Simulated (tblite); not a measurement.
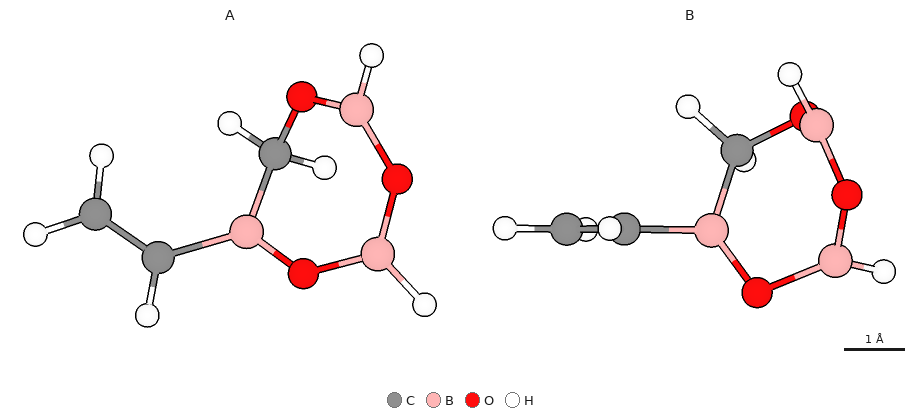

Two geometries of C3H7B3O3, drawn at one scale. One is the start of a relaxation, the other its converged end. The picture is a ball-and-stick view, seen at a tilt.

These are results of tblite, GFN2-xTB geometry optimisation, gas phase, not measurements. 

### Which one is relaxed?

Structure A is the relaxed one. An H atom moves most after the best rigid fit: 1.74 Å. Largest moves by element: H 1.74 Å, O 0.88 Å, C 0.60 Å, B 0.29 Å. Some distances before and after: B–O 1.471 → 1.335 Å, B–O 1.447 → 1.332 Å, B–O 1.466 → 1.358 Å, B–O 1.458 → 1.371 Å. Among the angles between lasting bonds that change: B–O–B 105.1° → 130.7°, B–O–B 108.3° → 131.9°, C–B–O 131.9° → 116.4°. Groups turn about C–O by about 95°, B–O by about 85°, B–O by about 75°. Over 153 geometry steps the energy falls by 3.198 eV.

Run time: the GFN2-xTB geometry optimisation behind this (16 atoms in its input) took 1.6 s of wall time on one thread of Arm Neoverse N1, with a peak memory of 0.18 GiB. The host was shared with other jobs, which can slow a run.
